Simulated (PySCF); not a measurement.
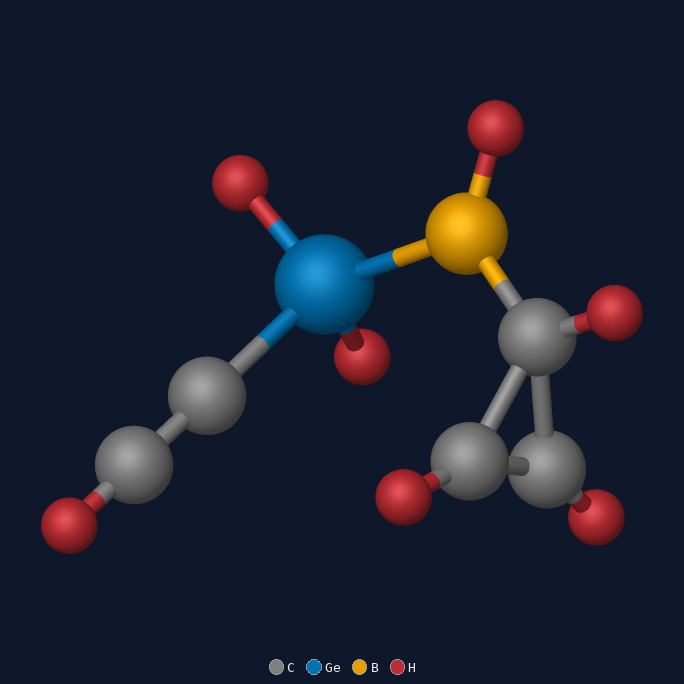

Figure drawn from computed geometries.

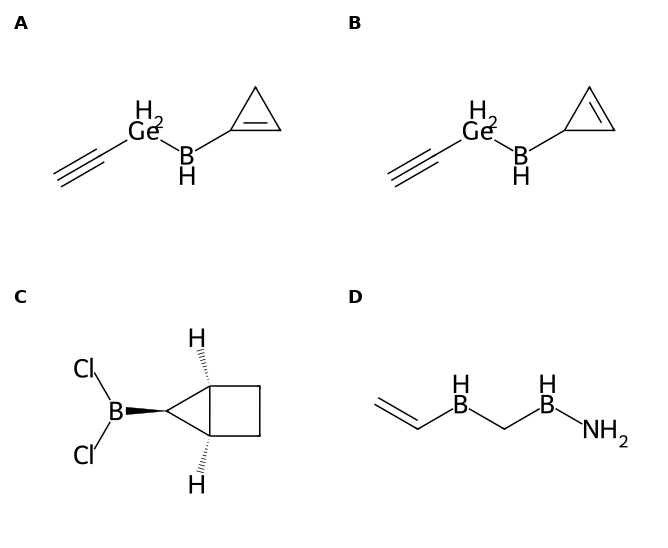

Question: Which structural formula matches the 3D model?

Answer: B, `C#[C][GeH2][BH]C1C=C1`.

Cost: 4 timed runs behind this (inputs of 14 to 15 atoms) took 71 s to 2 min of wall time each, on one thread of Intel Xeon at 2.5 GHz. The hosts were shared with other jobs.
